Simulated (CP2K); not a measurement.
# Carbon suboxide: bond lengths and angles

Carbon suboxide (C₃O₂), its geometry optimised with PBE in CP2K.

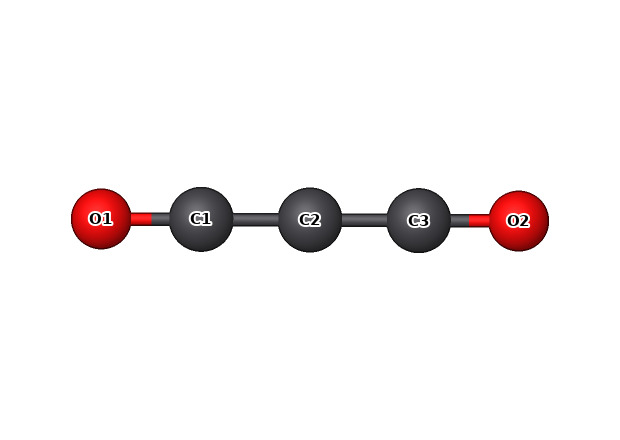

All atoms lie in one plane, to within 0.01 Å. Among the bonds the shortest is an O–C bond with 1.177 Å, the longest a C–C bond with 1.280 Å.

| bond | length (Å) |
| --- | --- |
| O1–C1 | 1.177 |
| C1–C2 | 1.280 |
| C2–C3 | 1.280 |
| C3–O2 | 1.177 |

| angle | degrees |
| --- | --- |
| O1–C1–C2 | 179.9 |
| C1–C2–C3 | 180.0 |
| C2–C3–O2 | 179.9 |

Cost of the run (CP2K, relaxation, PBE, C3O2, 5 atoms, basis TZV2P-MOLOPT): 1.9 min of wall time on 2 threads of Arm Neoverse V2, shared host.
